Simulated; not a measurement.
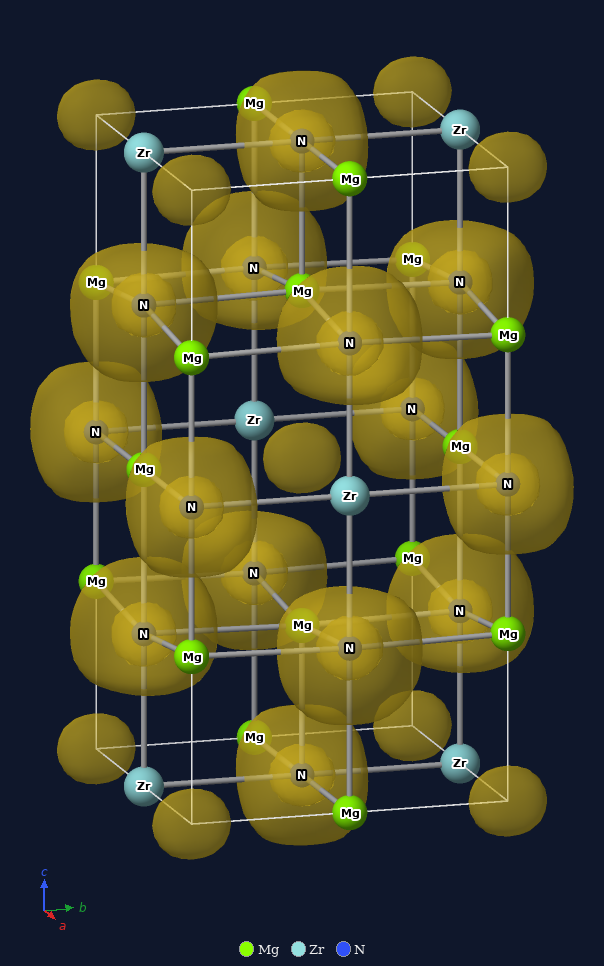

Mg3ZrN3. Isosurface of the electron localisation function at 0.7 (yellow), seen slightly off an axis. Core shells and regions of very low density are left out. Sticks mark near contacts.

Space group Immm; a generated structure, not necessarily the stable one; computed without spin polarisation.

The calculation used DFT PBE, scalar-relativistic, plane waves, PAW.

In a PAW calculation such maps are meaningful between the atoms, not at the nuclei.

**Where are the electrons localised?**

The ELF exceeds this value in six regions wrapped around N (the valence shell of each) and two pockets between the atoms, centred on no nucleus (multi-centre or interstitial), counted in one cell of 14 atoms. Regions shared between cells count once.

Values along some short contacts:
Mg–N (2.09 Å): the ELF peaks at about 0.85 in the valence shell of N, 0.7 Å from its nucleus, and is about 0.45 at the midpoint. Zr–N (2.14 Å): the ELF peaks at about 0.80 in the valence shell of N, 0.6 Å from its nucleus, and drops to about 0.25 between the two atoms; no localised pair shows between them.

The PBE single point behind this (7 atoms in its input) needed 3.2 min (wall time) on one thread of Intel Xeon Platinum 8375C (Ice Lake), with a peak memory of 0.99 GiB. Command: `dft run input.yaml --threads 1 --pin off --max-ram 2560MiB --backend cpu --events-out ev --progress --plain --runs-dir out`. The host was shared with other jobs. The program was a development build.
